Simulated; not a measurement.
# CsGe3Cl: one candidate of a structure search

Where does this trial cell of CsGe3Cl go when cell and atoms are let free?

Method: DFT PBE, scalar-relativistic, plane waves, PAW.

**1. The system as given**

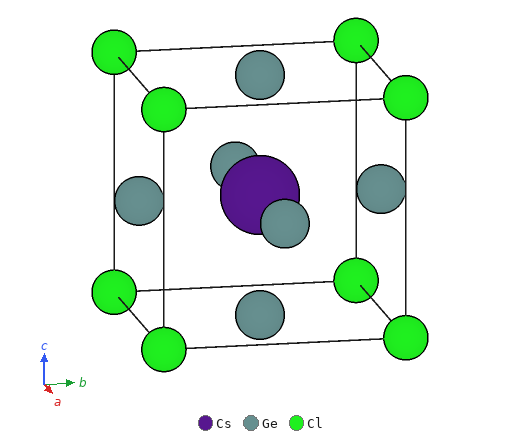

Start, viewed slightly off an axis; caesium purple, germanium teal, chlorine green. Atoms on the faces are drawn again on the opposite ones.

Structure file:

```cif
data_structure
_symmetry_space_group_name_H-M 'Pm-3m'
_symmetry_Int_Tables_number 221
_cell_length_a 5.2439
_cell_length_b 5.2439
_cell_length_c 5.2439
_cell_angle_alpha 90.000
_cell_angle_beta 90.000
_cell_angle_gamma 90.000
_cell_volume 144.20
loop_
_atom_site_label
_atom_site_type_symbol
_atom_site_symmetry_multiplicity
_atom_site_Wyckoff_symbol
_atom_site_fract_x
_atom_site_fract_y
_atom_site_fract_z
_atom_site_occupancy
Cs1 Cs 1 b 0.50000 0.50000 0.50000 1
Ge1 Ge 3 c 0.00000 0.50000 0.50000 1
Cl1 Cl 1 a 0.00000 0.00000 0.00000 1
```

A structure generator made this guess: random cell by space group and Wyckoff sites (Pm-3m, No. 221). The dimensions are guesses.

**2. The guess as it stands, on a coarse mesh**

File input.yaml:

```yaml
crystal:
  lattice:
    - [5.24387233, 0.0, 0.0]
    - [0.0, 5.24387233, 0.0]
    - [0.0, 0.0, 5.24387233]
  atoms:
    - { symbol: Cs, position: [0.5, 0.5, 0.5] }
    - { symbol: Ge, position: [0.0, 0.5, 0.5] }
    - { symbol: Ge, position: [0.5, 0.0, 0.5] }
    - { symbol: Ge, position: [0.5, 0.5, 0.0] }
    - { symbol: Cl, position: [0.0, 0.0, 0.0] }
basis:
  ecutwfc: 420
kpoints:
  mp_grid: { grid: [4, 4, 4] }
hamiltonian:
  xc: pbe
scf:
  occupations: { method: gaussian, width: 0.1 }
  lower_state_search: "off"
output:
  forces: true
  stress: true
  eigenvalues: true
```

Run with:

```sh
$ dft run input.yaml --threads 1 --pin off --max-ram 2048MiB --backend cpu --events-out ev --progress --plain --runs-dir out
```

Output (excerpt; [...] marks lines left out):

```text
[...]
SCF converged after 8 iterations
Free energy (F): -19626.103211 eV
[...]
E sigma→0 (E₀):  -19626.091755 eV
Entropy (-TS):   -0.022911 eV (-4.582 meV/atom)
Fermi energy:    6.049846 eV
[...]
--- Forces (eV/Å), atoms counted from 1 ---
  atom   1  Cs    -0.00000000     0.00000000    -0.00000000
  atom   2  Ge     0.00000000    -0.00000000     0.00000000
  atom   3  Ge     0.00000000    -0.00000000     0.00000000
  atom   4  Ge     0.00000000    -0.00000000     0.00000000
  atom   5  Cl     0.00000000    -0.00000000     0.00000000
[...]
--- Stress (GPa, compression-positive) ---
        9.748268       0.000000       0.000000
        0.000000       9.748268       0.000000
        0.000000       0.000000       9.748268
  P = ⅓ Tr σ = 9.7483 GPa (97.483 kbar)
--- Band table (eV; the first three rows and the last of 10) ---
[...]
```

It took 1.8 s on 1 thread of Intel Xeon 6975P-C (Granite Rapids), shared host; peak memory 0.54 GiB.

Read-out: pressure 9.7 GPa, largest force 0.00 eV/Å, gap on this mesh none (metal). A guess like this is first relaxed loosely on the coarse mesh.

**3. Coarse relaxation**

Edit input.yaml of step 2 so:

```diff
@@ -24 +24,6 @@
   eigenvalues: true
+relax:
+  adjacent_minimum: "off"
+  f_tol: 0.04
+  max_steps: 70
+  cell: { stress_tol: 0.4 }
```

Run with:

```sh
$ dft run input.yaml --threads 1 --pin off --max-ram 2048MiB --backend cpu --events-out ev --progress --plain --runs-dir out
```

Output:

```text
Warning: RAYON_NUM_THREADS=1 ignored (pool sized by the plan → 1); use --threads N
Engine: dft, x86_64-unknown-linux-gnu
Pseudopotentials: kind: paw
Pseudopotential: Cs, paw, valence charge 9, recommended cutoff 420 eV (normal), Cs.paw
Pseudopotential: Ge, paw, valence charge 14, recommended cutoff 420 eV (normal), Ge.paw
Pseudopotential: Cl, paw, valence charge 7, recommended cutoff 420 eV (normal), Cl.paw
Functional definition: PBE
  parameter kappa = 0.804
  parameter beta = 0.06672455060314922
  exchange = pbe_x(kappa = kappa, mu = beta*pi^2/3)
  correlation = pbe_c(beta = beta)
Crystal: 5 atoms, lattice volume = 144.197 Å³
Basis set: ecut = 420 eV, 2801 PW (Γ), exchange–correlation on 72×72×72 points (8 copies of the dense FFT grid, shifted against one another)
Bands: 35, of which v1, the nominal top of the filled ones, is band 29 counted from 1 (28 counted from 0)
Symmetry: 48 space group operations
Space group: Pm-3m (ITA 221), of the structure as read, at distance tolerance 5.2e-5 Å
k-points: 10 of 64
Non-local potential: Cs, projectors of the file, l = 0: 3, l = 1: 2, l = 2: 2, l = 3: 2
Non-local potential: Ge, projectors of the file, l = 0: 2, l = 1: 2, l = 2: 3, l = 3: 1
Non-local potential: Cl, projectors of the file, l = 0: 2, l = 1: 2, l = 2: 2
PAW form: soft (Blöchl's): semilocal exchange-correlation on the pseudo side does not see the compensation charge
PAW one-centre angular grid: Cs, 194 points (default); XC on 64 Gauss nodes
PAW one-centre angular grid: Ge, 590 points (default); XC on 64 Gauss nodes
PAW one-centre angular grid: Cl, 110 points (default); XC on 64 Gauss nodes
Initial density: superposition of atomic densities (neutral atoms: chi_scale 0, normalization atom), corrected by the library's trained network
Initial wavefunctions: pseudopotential atomic-orbital guess
Functional: x = pbe(κ = 0.804, μ = 0.2195149727645171), c = pbe(β = 0.06672455060314922)
SCF iter   1: F=—  HF=-19626.595143 eV  |F-HF|=—  |Δ(HF+E_count)|=         —  Δρ=1.80e-2  dr2=1.33e0  ethr=1.77e-3  ⟨swp⟩=6.9  Hψ=1530  notcnv=0
preconditioner: auto → LDOS  [metal: Δε(μ)=0.060 eV  Ē_g=7.795 eV  σ=0.100 eV  W_gap=0.33  n_scr=26 (ndim 8)  ℏωp=15.8 eV  f_vac=0.017  D(μ)=4.37/eV (n_scr^D=26)  β→1.0]
SCF iter   2: F=—  HF=-19626.097632 eV  |F-HF|=—  |Δ(HF+E_count)|=   4.98e-1  Δρ=9.59e-3  dr2=1.57e-1  ethr=1.77e-3  ⟨swp⟩=2.9  Hψ=649  notcnv=0  defer=8
SCF iter   3: F=—  HF=-19626.112775 eV  |F-HF|=—  |Δ(HF+E_count)|=   1.51e-2  Δρ=4.06e-3  dr2=4.26e-2  ethr=2.70e-4  ⟨swp⟩=2.0  Hψ=522  notcnv=0  defer=8
SCF iter   4: F=—  HF=-19626.105060 eV  |F-HF|=—  |Δ(HF+E_count)|=   7.71e-3  Δρ=1.49e-3  dr2=3.17e-3  ethr=7.34e-5  ⟨swp⟩=2.0  Hψ=722  notcnv=0  defer=8
SCF iter   5: F=—  HF=-19626.103122 eV  |F-HF|=—  |Δ(HF+E_count)|=   1.94e-3  Δρ=4.56e-4  dr2=2.01e-4  ethr=5.46e-6  ⟨swp⟩=2.0  Hψ=640  notcnv=0  defer=8
SCF iter   6: F=—  HF=-19626.103056 eV  |F-HF|=—  |Δ(HF+E_count)|=   6.54e-5  Δρ=8.74e-5  dr2=9.81e-6  ethr=3.47e-7  ⟨swp⟩=2.0  Hψ=639  notcnv=0  defer=8
SCF iter   7: F=—  HF=-19626.103210 eV  |F-HF|=—  |Δ(HF+E_count)|=   1.53e-4  Δρ=2.45e-5  dr2=9.13e-7  ethr=1.69e-8  ⟨swp⟩=2.0  Hψ=485  notcnv=0  defer=8
SCF iter   8: F=-19626.103211 eV  HF=-19626.103211 eV  |F-HF|=2.96e-8  |Δ(HF+E_count)|=   1.18e-6  Δρ=3.82e-6  dr2=2.63e-8  ethr=1.72e-10  ⟨swp⟩=9.5  Hψ=1711  notcnv=0
SCF 1 converged in 8 iterations: F = -19626.103211 eV  dr2 = 2.63e-8
relax step   1: F+E_penalty+E_count = -19626.10321072 eV  Δ(F+E_penalty+E_count) = +0.000e0 eV  max|allowed force component| = 1.836e-28 eV/Å  Δτ_max = 0.0000 Å  P = +9.748 GPa  Ω = 144.197 Å³  (8 SCF iters, dr2 threshold 1.00e-7 eV, accepted)
Crystal: 5 atoms, lattice volume = 166.331 Å³
Basis set: ecut = 420 eV, 3239 PW (Γ), exchange–correlation on 72×72×72 points (8 copies of the dense FFT grid, shifted against one another)
Initial density: handed on by an earlier stage of this run
Initial wavefunctions: those handed on with the density
iter 1 solved again at ethr=8.98e-4 eV; its pass at ethr=3.10e-3 eV (dr2=5.21e-1 eV) is discarded
SCF iter   1: F=—  HF=-19627.111154 eV  |F-HF|=—  |Δ(HF+E_count)|=         —  Δρ=9.45e-3  dr2=5.26e-1  ethr=8.98e-4  ⟨swp⟩=1.0  Hψ=1734  notcnv=0
preconditioner: auto → LDOS  [insulator: Δε(μ)=0.103 eV  Ē_g=7.216 eV  σ=0.100 eV  W_gap=0.52  n_scr=32 (ndim 8)  ℏωp=14.7 eV  f_vac=0.039  D(μ)=4.39/eV (n_scr^D=26)  ε∞_Penn≈5.1  β→1.0]
SCF iter   2: F=—  HF=-19627.009370 eV  |F-HF|=—  |Δ(HF+E_count)|=   1.02e-1  Δρ=9.93e-3  dr2=3.34e-1  ethr=8.98e-4  ⟨swp⟩=2.5  Hψ=555  notcnv=0
SCF iter   3: F=—  HF=-19626.958620 eV  |F-HF|=—  |Δ(HF+E_count)|=   5.07e-2  Δρ=1.90e-3  dr2=2.28e-2  ethr=5.75e-4  ⟨swp⟩=2.0  Hψ=575  notcnv=0
SCF iter   4: F=—  HF=-19626.954926 eV  |F-HF|=—  |Δ(HF+E_count)|=   3.69e-3  Δρ=5.55e-4  dr2=8.22e-4  ethr=3.93e-5  ⟨swp⟩=2.0  Hψ=405  notcnv=0
SCF iter   5: F=—  HF=-19626.955319 eV  |F-HF|=—  |Δ(HF+E_count)|=   3.93e-4  Δρ=4.08e-4  dr2=2.71e-4  ethr=1.42e-6  ⟨swp⟩=2.0  Hψ=634  notcnv=0
SCF iter   6: F=—  HF=-19626.955217 eV  |F-HF|=—  |Δ(HF+E_count)|=   1.02e-4  Δρ=9.11e-5  dr2=3.79e-5  ethr=4.67e-7  ⟨swp⟩=2.0  Hψ=633  notcnv=0
SCF iter   7: F=—  HF=-19626.955226 eV  |F-HF|=—  |Δ(HF+E_count)|=   8.18e-6  Δρ=2.91e-5  dr2=3.50e-6  ethr=6.54e-8  ⟨swp⟩=2.0  Hψ=474  notcnv=0
SCF iter   8: F=-19626.955225 eV  HF=-19626.955225 eV  |F-HF|=1.94e-8  |Δ(HF+E_count)|=   5.74e-7  Δρ=4.95e-6  dr2=6.86e-8  ethr=8.62e-10  ⟨swp⟩=7.1  Hψ=1479  notcnv=0
SCF 2 converged in 8 iterations: F = -19626.955225 eV  dr2 = 6.86e-8
relax step   2: F+E_penalty+E_count = -19626.95522504 eV  Δ(F+E_penalty+E_count) = -8.520e-1 eV  max|allowed force component| = 8.645e-30 eV/Å  Δτ_max = 0.0000 Å  P = +3.373 GPa  Ω = 166.331 Å³  energy of the carried Pulay correction = -1.659e-3 eV  (8 SCF iters, dr2 threshold 5.00e-7 eV, accepted)
Crystal: 5 atoms, lattice volume = 180.992 Å³
Basis set: ecut = 420 eV, 3575 PW (Γ), exchange–correlation on 72×72×72 points (8 copies of the dense FFT grid, shifted against one another)
iter 1 solved again at ethr=3.09e-4 eV; its pass at ethr=3.10e-3 eV (dr2=1.79e-1 eV) is discarded
SCF iter   1: F=—  HF=-19627.196060 eV  |F-HF|=—  |Δ(HF+E_count)|=         —  Δρ=5.31e-3  dr2=1.81e-1  ethr=3.09e-4  ⟨swp⟩=1.0  Hψ=1702  notcnv=0
preconditioner: auto → LDOS  [insulator: Δε(μ)=0.106 eV  Ē_g=6.842 eV  σ=0.100 eV  W_gap=0.53  n_scr=32 (ndim 8)  ℏωp=14.1 eV  f_vac=0.042  D(μ)=4.72/eV (n_scr^D=26)  ε∞_Penn≈5.2  β→1.0]
SCF iter   2: F=—  HF=-19627.155739 eV  |F-HF|=—  |Δ(HF+E_count)|=   4.03e-2  Δρ=3.71e-3  dr2=4.74e-2  ethr=3.09e-4  ⟨swp⟩=2.0  Hψ=503  notcnv=0
SCF iter   3: F=—  HF=-19627.148639 eV  |F-HF|=—  |Δ(HF+E_count)|=   7.10e-3  Δρ=8.39e-4  dr2=3.77e-3  ethr=8.17e-5  ⟨swp⟩=2.0  Hψ=557  notcnv=0
SCF iter   4: F=—  HF=-19627.148432 eV  |F-HF|=—  |Δ(HF+E_count)|=   2.08e-4  Δρ=4.53e-4  dr2=3.03e-4  ethr=6.50e-6  ⟨swp⟩=2.0  Hψ=632  notcnv=0
SCF iter   5: F=—  HF=-19627.148209 eV  |F-HF|=—  |Δ(HF+E_count)|=   2.23e-4  Δρ=1.36e-4  dr2=6.57e-5  ethr=5.22e-7  ⟨swp⟩=2.0  Hψ=633  notcnv=0
SCF iter   6: F=—  HF=-19627.148332 eV  |F-HF|=—  |Δ(HF+E_count)|=   1.23e-4  Δρ=2.64e-5  dr2=2.17e-6  ethr=1.13e-7  ⟨swp⟩=2.0  Hψ=475  notcnv=0
SCF iter   7: F=-19627.148334 eV  HF=-19627.148334 eV  |F-HF|=5.89e-8  |Δ(HF+E_count)|=   2.08e-6  Δρ=5.83e-6  dr2=5.91e-8  ethr=8.62e-10  ⟨swp⟩=8.1  Hψ=1642  notcnv=0
SCF 3 converged in 7 iterations: F = -19627.148334 eV  dr2 = 5.91e-8
relax step   3: F+E_penalty+E_count = -19627.14833448 eV  Δ(F+E_penalty+E_count) = -1.931e-1 eV  max|allowed force component| = 1.500e-29 eV/Å  Δτ_max = 0.0000 Å  P = +1.036 GPa  Ω = 180.992 Å³  energy of the carried Pulay correction = -2.634e-3 eV  (7 SCF iters, dr2 threshold 5.00e-7 eV, accepted)
[... 11 lines left out ...]
relax step   4: F+E_penalty+E_count = -19627.17514101 eV  Δ(F+E_penalty+E_count) = -2.681e-2 eV  max|allowed force component| = 1.144e-29 eV/Å  Δτ_max = 0.0000 Å  P = +0.182 GPa  Ω = 188.343 Å³  energy of the carried Pulay correction = -3.091e-3 eV  (6 SCF iters, dr2 threshold 5.00e-7 eV, accepted)
[... 13 lines left out ...]
relax step   5: F+E_penalty+E_count = -19627.19749021 eV  Δ(F+E_penalty+E_count) = -2.235e-2 eV  max|allowed force component| = 7.810e-30 eV/Å  Δτ_max = 0.0000 Å  P = +0.453 GPa  Ω = 188.343 Å³  stress off target by 4.53e-1 GPa  SCF on the basis re-selected at this cell (its energy is not comparable with the rows above)  (8 SCF iters)
[... 12 lines left out ...]
relax step   6: F+E_penalty+E_count = -19627.20490093 eV  Δ(F+E_penalty+E_count) = -7.411e-3 eV  max|allowed force component| = 3.640e-29 eV/Å  Δτ_max = 0.0000 Å  P = +0.100 GPa  Ω = 192.908 Å³  energy of the carried Pulay correction = -2.903e-4 eV  (6 SCF iters, dr2 threshold 5.00e-7 eV, accepted)
iter 1 solved again at ethr=2.79e-7 eV; its pass at ethr=3.10e-3 eV (dr2=1.62e-4 eV) is discarded
SCF iter   1: F=—  HF=-19627.177376 eV  |F-HF|=—  |Δ(HF+E_count)|=         —  Δρ=5.93e-4  dr2=4.40e-5  ethr=2.79e-7  ⟨swp⟩=3.0  Hψ=2426  notcnv=0
preconditioner: auto → LDOS  [metal: Δε(μ)=0.079 eV  Ē_g=6.535 eV  σ=0.100 eV  W_gap=0.40  n_scr=32 (ndim 8)  ℏωp=13.6 eV  f_vac=0.046  D(μ)=5.71/eV (n_scr^D=32)  β→1.0]
SCF iter   2: F=—  HF=-19627.205138 eV  |F-HF|=—  |Δ(HF+E_count)|=   2.78e-2  Δρ=9.88e-5  dr2=4.12e-5  ethr=7.58e-8  ⟨swp⟩=2.8  Hψ=516  notcnv=0
SCF iter   3: F=—  HF=-19627.205009 eV  |F-HF|=—  |Δ(HF+E_count)|=   1.29e-4  Δρ=5.10e-5  dr2=4.68e-6  ethr=7.10e-8  ⟨swp⟩=2.0  Hψ=473  notcnv=0
SCF iter   4: F=—  HF=-19627.205141 eV  |F-HF|=—  |Δ(HF+E_count)|=   1.32e-4  Δρ=8.90e-6  dr2=2.39e-7  ethr=8.08e-9  ⟨swp⟩=2.0  Hψ=482  notcnv=0
SCF iter   5: F=—  HF=-19627.205143 eV  |F-HF|=—  |Δ(HF+E_count)|=   1.90e-6  Δρ=5.55e-6  dr2=7.03e-8  ethr=4.12e-10  ⟨swp⟩=2.0  Hψ=643  notcnv=0
SCF iter   6: F=—  HF=-19627.205143 eV  |F-HF|=—  |Δ(HF+E_count)|=   3.25e-8  Δρ=1.65e-6  dr2=1.24e-8  ethr=1.21e-10  ⟨swp⟩=2.0  Hψ=636  notcnv=0
SCF iter   7: F=-19627.205143 eV  HF=-19627.205143 eV  |F-HF|=2.98e-10  |Δ(HF+E_count)|=   3.58e-9  Δρ=2.15e-7  dr2=1.03e-10  ethr=5.52e-12  ⟨swp⟩=4.2  Hψ=1124  notcnv=0
SCF 7 converged in 7 iterations: F = -19627.205143 eV  dr2 = 1.03e-10
relax step   7: F+E_penalty+E_count = -19627.20514297 eV  Δ(F+E_penalty+E_count) = -2.420e-4 eV  max|allowed force component| = 7.552e-29 eV/Å  Δτ_max = 0.0000 Å  P = +0.097 GPa  Ω = 192.908 Å³  stress off target by 9.68e-2 GPa  SCF on the basis re-selected at this cell (its energy is not comparable with the rows above)  (7 SCF iters)
basis re-selected at this cell: Δ(F+E_penalty+E_count) = -2.420e-4 eV, ΔP = -0.003 GPa vs the last step (what re-selecting the basis moved, of the pressure what is left beyond the Pulay correction that the steps carried, after the strain that the cell walked since its last selection, with what the two solves' SCF thresholds leave and, on support functions, any second-order correction that the steps lacked; it is no measure of the basis error at this ecutwfc). This SCF's stress stands 9.68e-2 GPa from its target on what of the cell is left free (relax.cell.stress_tol is 4.00e-1 GPa) and its largest allowed force component is 7.55e-29 eV/Å (relax.f_tol is 4.00e-2 eV/Å): within both
SCF converged after 7 iterations
Free energy (F): -19627.205143 eV
Harris-Foulkes:  -19627.205143 eV  (|F-HF|=2.98e-10)
Internal energy: -19627.176588 eV  (E = F + TS)
E sigma→0 (E₀):  -19627.190865 eV
Entropy (-TS):   -0.028555 eV (-5.711 meV/atom)
Fermi energy:    3.518716 eV
--- Per-component energies (eV) ---
  E_band       = -749.486496
  E_kinetic    = 627.116570
  E_local      = -9178.672362  (includes V_loc(G=0)·N_el)
  E_nonlocal   = 1299.138693
  E_hartree    = 3930.412007
  E_xc         = -501.341763
  E_vxc        = -432.610576  (∫ρ·V_xc dr)
  E_paw        = -11768.701707  (= ΣΔE_a)
  E_vpaw       = -925.283394  (= ΣTr[D̂ρ^β])
  E_aug_tail   = 0.000910  (compensation charges beyond the density's cutoff)
  E_ewald      = -4035.128937
  E_smearing   = -0.028555  (= −TS)
  E_closure    = 0.000000  (closes the sum)
  Σ components = -19627.205143   (vs F -19627.205143, Δ=0.00e0)
--- Forces (eV/Å), atoms counted from 1 ---
  atom   1  Cs    -0.00000000    -0.00000000     0.00000000
  atom   2  Ge    -0.00000000    -0.00000000    -0.00000000
  atom   3  Ge    -0.00000000     0.00000000     0.00000000
  atom   4  Ge     0.00000000     0.00000000     0.00000000
  atom   5  Cl     0.00000000     0.00000000     0.00000000
  max |Σ_I F_I| component: 8.52e-29 eV/Å
--- Stress (GPa, compression-positive) ---
        0.096777      -0.000000       0.000000
       -0.000000       0.096777      -0.000000
        0.000000      -0.000000       0.096777
  P = ⅓ Tr σ = 0.0968 GPa (0.968 kbar)
--- Band table (eV; the first three rows and the last of 10) ---
  k-point 0: bands = ["-21.9564", "-21.9174", "-21.9174", "-21.8904", "-21.8904", "-21.8904", "-21.8845", "-21.8845", "-21.8845", "-21.8372", "-21.8372", "-21.8354", "-21.8354", "-21.8354", "-21.8347", "-19.1056", "-9.7264", "-6.6057", "-6.6057", "-6.6057", "-4.7266", "-4.3664", "-4.3664", "1.7707", "1.7707", "1.7707", "4.0576", "4.0576", "4.0576", "4.2095", "4.2095", "4.2095", "5.9813", "5.9813", "5.9813"]
  k-point 1: bands = ["-21.9504", "-21.9190", "-21.9174", "-21.8904", "-21.8896", "-21.8896", "-21.8854", "-21.8854", "-21.8845", "-21.8372", "-21.8369", "-21.8354", "-21.8354", "-21.8354", "-21.8350", "-19.1110", "-9.7247", "-7.0526", "-6.5968", "-6.5968", "-4.6318", "-4.3583", "-3.5174", "1.7865", "1.7865", "1.8609", "3.6139", "3.7567", "3.7567", "3.9921", "3.9921", "3.9951", "4.2420", "5.9064", "5.9064"]
  k-point 2: bands = ["-21.9435", "-21.9214", "-21.9174", "-21.8904", "-21.8876", "-21.8876", "-21.8875", "-21.8875", "-21.8845", "-21.8372", "-21.8364", "-21.8356", "-21.8354", "-21.8354", "-21.8354", "-19.1165", "-9.7231", "-7.3498", "-6.5880", "-6.5880", "-4.6288", "-4.3501", "-2.5325", "1.7968", "1.7968", "1.9599", "2.5825", "3.4215", "3.5062", "3.5062", "3.8096", "3.8635", "3.8635", "5.8949", "5.8949"]
  k-point 9: bands = ["-21.9216", "-21.9216", "-21.9216", "-21.8881", "-21.8881", "-21.8881", "-21.8870", "-21.8870", "-21.8870", "-21.8363", "-21.8363", "-21.8363", "-21.8363", "-21.8350", "-21.8350", "-19.1390", "-9.7137", "-7.3194", "-7.3194", "-7.3194", "-2.5111", "-2.5111", "-2.5111", "1.1115", "1.1115", "1.1115", "2.4266", "2.6133", "2.6133", "3.0356", "3.0356", "3.0356", "5.4803", "5.4803", "5.4803"]
--- Relaxed structure (5 steps of the walk, 5 accepted, 2 SCFs on fresh bases) ---
  F+E_penalty+E_count = -19627.20514297 eV   max|allowed force component| = 7.552e-29 eV/Å   (the final SCF, on the basis selected at the relaxed cell)
  cell:  # Å, volume = 192.9083 Å³
    - [5.778081417274812, -1.283953296258157e-33, -1.2839532962581572e-34]
    - [-1.283953296258157e-33, 5.778081417274812, -5.135813185032629e-34]
    - [3.851859888774471e-34, -8.9876730738071e-34, 5.778081417274812]
  atoms:
    - { symbol: Cs, position: [0.49999999999999994, 0.49999999999999994, 0.49999999999999994] }
    - { symbol: Ge, position: [-4.8969662701846795e-34, 0.49999999999999994, 0.49999999999999994] }
    - { symbol: Ge, position: [0.49999999999999994, -9.793932540318121e-36, 0.49999999999999994] }
    - { symbol: Ge, position: [0.49999999999999994, 0.49999999999999994, 3.1340584129195323e-34] }
    - { symbol: Cl, position: [1.56702920645929e-33, -3.427876389134333e-35, 6.855752778258009e-35] }
```

Run time: 15 s. Hardware: 1 thread of Intel Xeon 6975P-C (Granite Rapids), shared host; peak memory 0.6 GiB.

The steps of the relaxation:

```csv
step,energy from step 1 (eV/cell),largest force component (eV/Å),pressure (GPa),volume (Å³)
1,0.0000,0.0000,9.75,144.20
2,-0.8520,0.0000,3.37,166.33
3,-1.0451,0.0000,1.04,180.99
4,-1.0719,0.0000,0.18,188.34
5,-1.0943,0.0000,0.45,188.34
6,-1.1017,0.0000,0.10,192.91
7,-1.1019,0.0000,0.10,192.91
```

Step 1 is the start. Steps 5, 7 each repeat the geometry before them on a plane-wave basis chosen anew, so the energy can jump there without any move.

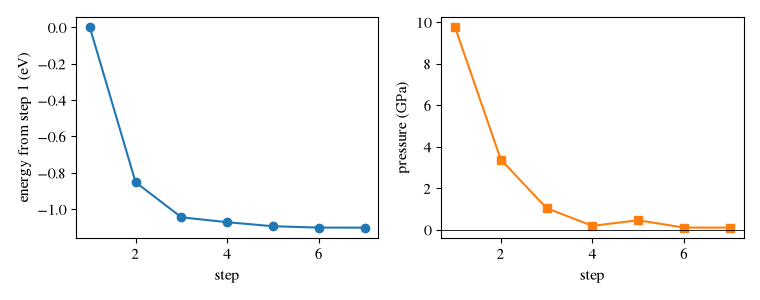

Energy and pressure along the relaxation.

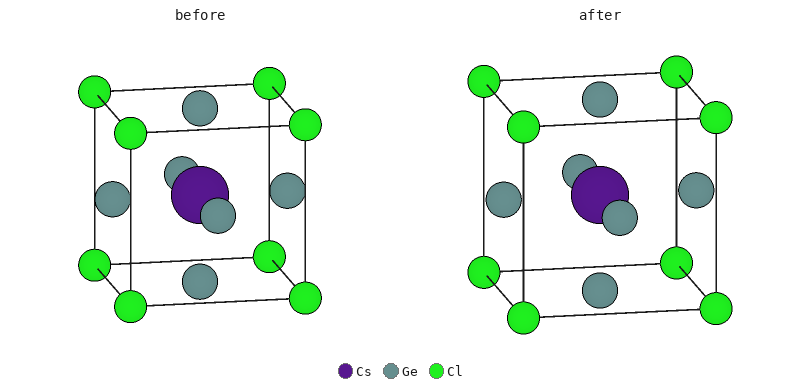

Before and after, at one scale.

|  | before | after | change |
| --- | --- | --- | --- |
| a (Å) | 5.244 | 5.778 | +10.2 % |
| b (Å) | 5.244 | 5.778 | +10.2 % |
| c (Å) | 5.244 | 5.778 | +10.2 % |
| volume (Å³/atom) | 28.84 | 38.58 | +33.8 % |
| shortest distance (Å) | 2.622 | 2.889 | +10.2 % |
| space group (0.01 Å) | Pm-3m | Pm-3m | same |

Forces and stress were held to the start's 48 operations: a distortion of lower symmetry was not tested.

(Part 1 of 3 ends here.)
